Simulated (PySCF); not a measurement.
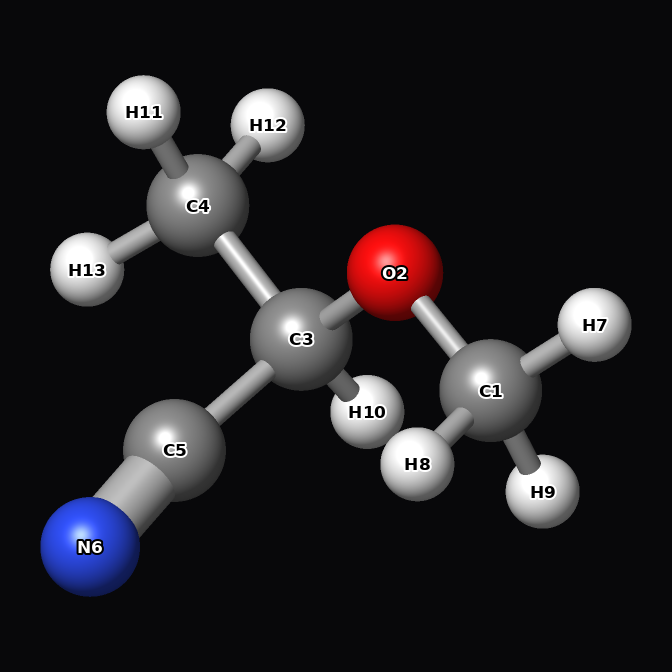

The thickness of each stick grows with its Mayer bond order. Geometry: a distorted geometry made from a computed GFN2-xTB structure, not a minimum. Method: PBE0/pcSseg-1 (PySCF 2.14.0).

Question. Which bond has the highest Mayer bond order?

Answer. C5–N6, 3.04, at a length of 1.144 Å.

List the Mayer bond orders of C1–O2, C1–H7, C1–H8, C1–H9, O2–C3, C3–C4, C3–C5, C3–H10, C4–H11, C4–H12, C4–H13, C5–N6.

```csv
bond,Mayer order,length (Å)
C1–O2,0.91,1.428
C1–H7,0.97,1.126
C1–H8,0.95,1.121
C1–H9,0.95,1.153
O2–C3,0.96,1.349
C3–C4,1.02,1.560
C3–C5,0.92,1.509
C3–H10,0.92,1.057
C4–H11,0.96,1.087
C4–H12,0.96,1.154
C4–H13,0.95,1.150
C5–N6,3.04,1.144
```

Cost: the PBE0/pcSseg-1 NMR shielding run behind this (13 atoms in its input) took 9.1 s on one thread (processor not recorded).
